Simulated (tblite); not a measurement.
**CH6ClFSi2 (SMILES C[Si](F)([SiH3])Cl): a chain of runs**

We compute energy and gradient (IPEA1-xTB), then energy and forces (IPEA1-xTB), then energy and gradient (IPEA1-xTB) of CH6ClFSi2. The setting varied is the electronic temperature. Input form: an ASE script.

Program for the calculation: tblite 0.8.0.

8 further runs of the same task are left out: 8 set aside as unsound or not needed.

## Step 1: Starting point

The species is CH6ClFSi2 (11 atoms), meant as a singlet with charge 0. As SMILES, `C[Si](F)([SiH3])Cl`. Geometry: a rough force-field guess.

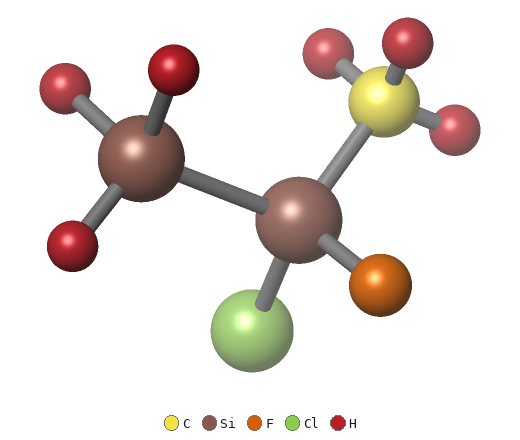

Viewed from a chosen angle; carbon yellow, silicon brown, fluorine orange, chlorine green, hydrogen red.

## Step 2: Energy and gradient at IPEA1-xTB (electronic temperature 50 K) (run 1)

script.py

```python
import json
import numpy as np
from ase import Atoms
from ase.units import Bohr
from tblite.ase import TBLite
from ase.units import Debye

molecule = Atoms(["C", "Si", "F", "Si", "Cl", "H", "H", "H", "H", "H", "H"], positions=Bohr * np.array([
    [-0.124533, -0.957146, 3.072128],
    [1.538048, 0.171209, 0.222988],
    [3.682320, -1.839459, -0.344497],
    [-1.032546, 0.497565, -3.175496],
    [3.193070, 3.594637, 0.949587],
    [1.036893, -1.008925, 4.684442],
    [-1.668628, 0.462605, 3.555520],
    [-1.016295, -2.690781, 2.735568],
    [-3.223873, 2.350630, -2.546028],
    [0.153635, 1.314871, -5.463954],
    [-2.414881, -2.002732, -3.651518],
]))
start = molecule.get_positions()

molecule.calc = TBLite(method="IPEA1-xTB", charge=0, electronic_temperature=50)
print(f"Energy: {molecule.get_potential_energy():.6f} eV")
print(f"Dipole: {np.linalg.norm(molecule.get_dipole_moment()) / Debye:.4f} D")
print("Charges:", np.round(molecule.get_charges(), 4))
print("Forces (eV/angstrom):")
for a, F in zip(molecule, molecule.get_forces()):
    print(f"{a.symbol:<2} {F[0]:11.6f} {F[1]:11.6f} {F[2]:11.6f}")
json.dump(dict(energy=molecule.get_potential_energy(), forces=molecule.get_forces().tolist(), dipole=molecule.get_dipole_moment().tolist(), charges=molecule.get_charges().tolist(),
               symbols=molecule.get_chemical_symbols(), start=start.tolist(), final=molecule.positions.tolist()), open("results.json", "w"))
```

Command:

```console
$ python script.py
```

The log of the run:

```text
------------------------------------------------------------
  cycle        total energy    energy error   density error
------------------------------------------------------------
      1     -19.45020450710  -1.9615356E+01   4.6856064E-01
      2     -19.51032457296  -6.0120066E-02   2.6391115E-01
      3     -19.48139171079   2.8932862E-02   1.2383566E-01
      4     -19.52177355853  -4.0381848E-02   1.5803117E-02
      5     -19.52285118844  -1.0776299E-03   3.4504645E-03
      6     -19.52285108862   9.9816155E-08   2.2150074E-03
      7     -19.52286331131  -1.2222687E-05   5.9059614E-04
      8     -19.52286436422  -1.0529132E-06   1.1694666E-04
      9     -19.52286442058  -5.6358818E-08   3.6499840E-05
     10     -19.52286442771  -7.1305379E-09   6.5140319E-06
------------------------------------------------------------

 total:                                   0.005 sec
Energy: -531.244200 eV
Dipole: 2.2687 D
Charges: [-0.1085  0.3093 -0.1633  0.1064 -0.1203  0.0461  0.0379  0.0431 -0.0531
 -0.0414 -0.0564]
Forces (eV/angstrom):
C    -1.562213    3.165774   -0.406164
Si    1.206239    1.745148   -0.789953
F     0.424283   -0.101093   -0.050896
Si   -2.368222   -0.250087    0.215363
Cl   -0.429742   -1.231559   -0.202133
H     1.042783   -0.470147    1.845632
H     0.722837   -1.064461   -0.086009
H    -1.066898   -2.111912    0.165261
H     1.404807   -1.184099   -0.612334
H    -0.166829   -0.008387   -0.164509
H     0.792955    1.510823    0.085742
```

Run time: 0.1 s. Hardware: 1 thread of AMD EPYC 9R45 (Zen 5), shared host.

## Step 3: Energy and gradient at IPEA1-xTB (run 2)

calc.py

```python
# IPEA1-xTB energy and gradient with ASE
import json
import numpy as np
from ase import Atoms
from ase.units import Bohr
from tblite.ase import TBLite
from ase.units import Debye

molecule = Atoms(["C", "Si", "F", "Si", "Cl", "H", "H", "H", "H", "H", "H"], positions=Bohr * np.array([
    [-0.124533, -0.957146, 3.072128],
    [1.538048, 0.171209, 0.222988],
    [3.682320, -1.839459, -0.344497],
    [-1.032546, 0.497565, -3.175496],
    [3.193070, 3.594637, 0.949587],
    [1.036893, -1.008925, 4.684442],
    [-1.668628, 0.462605, 3.555520],
    [-1.016295, -2.690781, 2.735568],
    [-3.223873, 2.350630, -2.546028],
    [0.153635, 1.314871, -5.463954],
    [-2.414881, -2.002732, -3.651518],
]))
start = molecule.get_positions()

molecule.calc = TBLite(method="IPEA1-xTB", multiplicity=1, electronic_temperature=300)
print(f"Energy: {molecule.get_potential_energy():.6f} eV")
print(f"Dipole: {np.linalg.norm(molecule.get_dipole_moment()) / Debye:.4f} D")
print("Charges:", np.round(molecule.get_charges(), 4))
print("Forces (eV/angstrom):")
for a, F in zip(molecule, molecule.get_forces()):
    print(f"{a.symbol:<2} {F[0]:11.6f} {F[1]:11.6f} {F[2]:11.6f}")
json.dump(dict(energy=molecule.get_potential_energy(), forces=molecule.get_forces().tolist(), dipole=molecule.get_dipole_moment().tolist(), charges=molecule.get_charges().tolist(),
               symbols=molecule.get_chemical_symbols(), start=start.tolist(), final=molecule.positions.tolist()), open("results.json", "w"))
```

Command:

```console
$ python calc.py
```

The log of the run:

```text
------------------------------------------------------------
  cycle        total energy    energy error   density error
------------------------------------------------------------
      1     -19.45020450710  -1.9615356E+01   4.6856064E-01
      2     -19.51032457296  -6.0120066E-02   2.6391115E-01
      3     -19.48139171079   2.8932862E-02   1.2383566E-01
      4     -19.52177355853  -4.0381848E-02   1.5803117E-02
      5     -19.52285118844  -1.0776299E-03   3.4504645E-03
      6     -19.52285108862   9.9816155E-08   2.2150074E-03
      7     -19.52286331131  -1.2222687E-05   5.9059614E-04
      8     -19.52286436422  -1.0529132E-06   1.1694666E-04
      9     -19.52286442058  -5.6358818E-08   3.6499840E-05
     10     -19.52286442771  -7.1305379E-09   6.5140319E-06
------------------------------------------------------------

 total:                                   0.005 sec
Energy: -531.244200 eV
Dipole: 2.2687 D
Charges: [-0.1085  0.3093 -0.1633  0.1064 -0.1203  0.0461  0.0379  0.0431 -0.0531
 -0.0414 -0.0564]
Forces (eV/angstrom):
C    -1.562213    3.165774   -0.406164
Si    1.206239    1.745148   -0.789953
F     0.424283   -0.101093   -0.050896
Si   -2.368222   -0.250087    0.215363
Cl   -0.429742   -1.231559   -0.202133
H     1.042783   -0.470147    1.845632
H     0.722837   -1.064461   -0.086009
H    -1.066898   -2.111912    0.165261
H     1.404807   -1.184099   -0.612334
H    -0.166829   -0.008387   -0.164509
H     0.792955    1.510823    0.085742
```

Run time: 0.1 s. Hardware: 1 thread of AMD EPYC 9R45 (Zen 5), shared host.

## Step 4: Energy and forces at IPEA1-xTB (electronic temperature 1000 K) (run 3)

script.py, as its differences from that of step 2:

```diff
@@ -5,2 +5,3 @@
 from tblite.ase import TBLite
+from ase.units import kJ, mol as mol_
 from ase.units import Debye
@@ -22,6 +23,7 @@
 
-molecule.calc = TBLite(method="IPEA1-xTB", charge=0, electronic_temperature=50)
-print(f"Energy: {molecule.get_potential_energy():.6f} eV")
+molecule.calc = TBLite(method="IPEA1-xTB", electronic_temperature=1000)
+print(f"Energy: {molecule.get_potential_energy() / (kJ / mol_):.6f} kJ/mol")
 print(f"Dipole: {np.linalg.norm(molecule.get_dipole_moment()) / Debye:.4f} D")
-print("Charges:", np.round(molecule.get_charges(), 4))
+for a, q in zip(molecule, molecule.get_charges()):
+    print(f"{a.symbol}{a.index + 1} {q:+.4f}")
 print("Forces (eV/angstrom):")
```

Command:

```console
$ python script.py
```

The log of the run:

```text
------------------------------------------------------------
  cycle        total energy    energy error   density error
------------------------------------------------------------
      1     -19.45020450710  -1.9615356E+01   4.6856064E-01
      2     -19.51032457296  -6.0120066E-02   2.6391115E-01
      3     -19.48139171079   2.8932862E-02   1.2383566E-01
      4     -19.52177355853  -4.0381848E-02   1.5803117E-02
      5     -19.52285118844  -1.0776299E-03   3.4504645E-03
      6     -19.52285108862   9.9816155E-08   2.2150074E-03
      7     -19.52286331131  -1.2222687E-05   5.9059614E-04
      8     -19.52286436422  -1.0529132E-06   1.1694666E-04
      9     -19.52286442058  -5.6358811E-08   3.6499840E-05
     10     -19.52286442771  -7.1305379E-09   6.5140319E-06
------------------------------------------------------------

 total:                                   0.005 sec
Energy: -51257.273502 kJ/mol
Dipole: 2.2687 D
C1 -0.1085
Si2 +0.3093
F3 -0.1633
Si4 +0.1064
Cl5 -0.1203
H6 +0.0461
H7 +0.0379
H8 +0.0431
H9 -0.0531
H10 -0.0414
H11 -0.0564
Forces (eV/angstrom):
C    -1.562213    3.165774   -0.406164
Si    1.206239    1.745148   -0.789953
F     0.424283   -0.101093   -0.050896
Si   -2.368222   -0.250087    0.215363
Cl   -0.429742   -1.231559   -0.202133
H     1.042783   -0.470147    1.845632
H     0.722837   -1.064461   -0.086009
H    -1.066898   -2.111912    0.165261
H     1.404807   -1.184099   -0.612334
H    -0.166829   -0.008387   -0.164509
H     0.792955    1.510823    0.085742
```

Wall time 0.1 s (1 thread of AMD EPYC 9R45 (Zen 5), shared host).

## Step 5: Outcome

```
                                  quantity         value
            run 1, IPEA1-xTB: total energy  -19.52286 Eh
           run 1, IPEA1-xTB: dipole moment        2.27 D
run 1, IPEA1-xTB: largest force on an atom    3.554 eV/Å
```

**Reading.** Mulliken charges (run 1, IPEA1-xTB) run from -0.16 on F3 to +0.31 on Si2. The largest force (run 3, IPEA1-xTB) is 3.55 eV/Å: the shape isn't a stationary point for this species at this level. The largest force (run 2, IPEA1-xTB) is 3.55 eV/Å: the shape isn't a stationary point for this species at this level. The largest force (run 1, IPEA1-xTB) is 3.55 eV/Å: the shape isn't a stationary point for this species at this level. Mulliken charges (run 2, IPEA1-xTB) run from -0.16 on F3 to +0.31 on Si2.
